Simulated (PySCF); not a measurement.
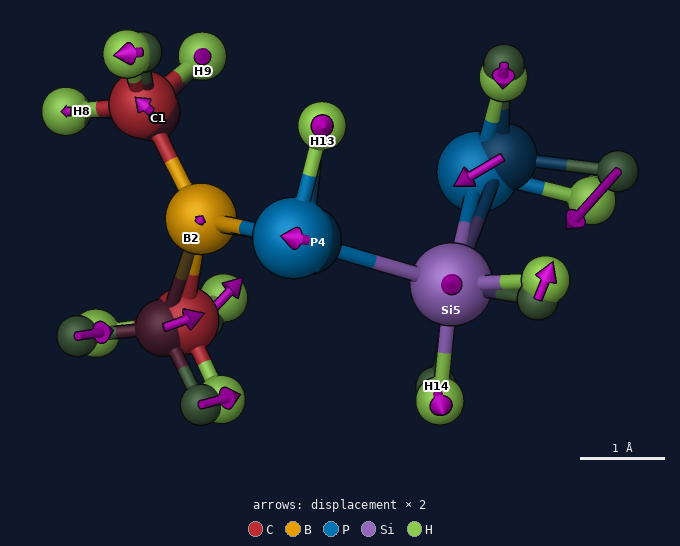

A relaxation of C2H11BP2Si. The starting structure is drawn faded, the final one solid; purple arrows show the displacements, 2 times their true length. The two geometries are superimposed by the best rigid fit.

The picture is a ball-and-stick view, seen face on.

The start comes from GFN2-xTB. Its atoms were then displaced at random by about 0.03 Å.

Computed with PBE0-D3(BJ)/def2-SVP geometry optimisation, gas phase (PySCF 2.14.0, density-fitted response routines). 

Which element moves most?

Answer. Hydrogen: up to 0.63 Å, against 0.36 Å for phosphorus.

What did the optimiser do to the structure, and how much energy did it gain?

Answer. The atom that moves furthest after the best rigid fit is an H atom (0.63 Å). By element the largest moves are H 0.63 Å, P 0.36 Å, C 0.28 Å, Si 0.17 Å, B 0.06 Å. Near-neighbour distances that change, for instance: P–Si 2.150 → 2.246 Å, H–Si 1.403 → 1.494 Å, B–C 1.481 → 1.569 Å, C–H 1.049 → 1.103 Å. Among the angles between lasting bonds that change: B–C–H 114.7° → 105.5°, B–P–H 93.1° → 101.7°, H–C–H 98.5° → 106.2°. The energy falls by 59.5 kJ/mol in 10 geometry steps.

Time and hardware: the PBE0-D3(BJ)/def2-SVP geometry optimisation behind this (17 atoms in its input) took 2 min on one thread of Arm Neoverse V1, with a peak memory of 0.59 GiB. The host was shared, so the time is rough.
